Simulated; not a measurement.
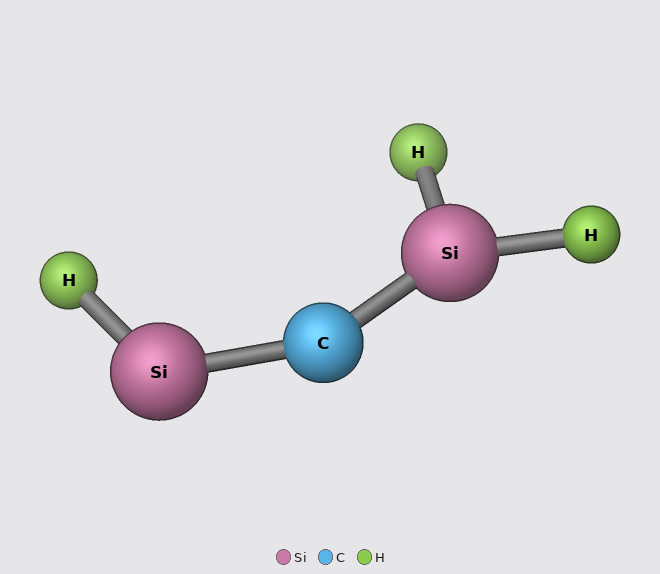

The picture shows the input geometry.

The calculation was set up as follows.

```yaml
crystal:
  periodic: [false, false, false]
  atoms:
    - {symbol: Si, position_ang: [-1.359540, -1.298731, -0.281996]}
    - {symbol: C, position_ang: [-0.077064, -0.291749, -0.347279]}
    - {symbol: Si, position_ang: [0.901861, 0.954402, 0.329218]}
    - {symbol: H, position_ang: [-2.153100, -2.366352, -0.920739]}
    - {symbol: H, position_ang: [-1.925424, -1.297322, 1.020376]}
    - {symbol: H, position_ang: [0.608718, 1.570389, 1.635015]}
basis:
  gaussian: {orbitals: def2-SVP}
total_charge: 1
hamiltonian: {xc: pbe, dispersion: d4}
relax: {f_tol: 0.03, max_steps: 250}
```

It was started with:

```sh
dft run in.yaml --threads 2 --pin off --events-out ev --progress --plain --max-ram 4352MiB
```

What the program printed (its end):

```
mean field -16814.08091639 eV, -617.9060766840 hartree, gradient 1.8e-5 eV, S^2 0.000000; 1 other end points of the search recorded, 0 dependent functions left out
the calculation of the forces begins
reference -16814.08094939 eV, -617.9060778967 hartree; 18, 18 occupied and 47, 47 virtual orbitals, 724 factors
Total energy: -16814.19915635 eV, -617.9104219224 hartree
Atom 0 at    -1.588044    -1.446249     0.000495 Å, force     0.008431    -0.010526    -0.008215 eV/Å
Atom 1 at    -0.503570    -0.183643     0.532584 Å, force     0.011803     0.019713     0.003090 eV/Å
Atom 2 at     0.734175     0.907954     0.294028 Å, force    -0.010021     0.008925     0.011220 eV/Å
Atom 3 at    -1.543953    -2.013354    -1.379295 Å, force    -0.007033    -0.006090    -0.000413 eV/Å
Atom 4 at    -2.590554    -1.972784     0.969638 Å, force    -0.006513    -0.001295     0.000440 eV/Å
Atom 5 at     1.487397     1.978712     1.017143 Å, force     0.003333    -0.010727    -0.006122 eV/Å
Dipole moment:     0.161235     0.099915    -0.139519 e Å
```

Run time: a run of the calculation behind this (6 atoms in its input) needed 7.5 s of wall time on 2 threads of Arm Neoverse V2. The host was shared, so the time is rough. The program was a development build.
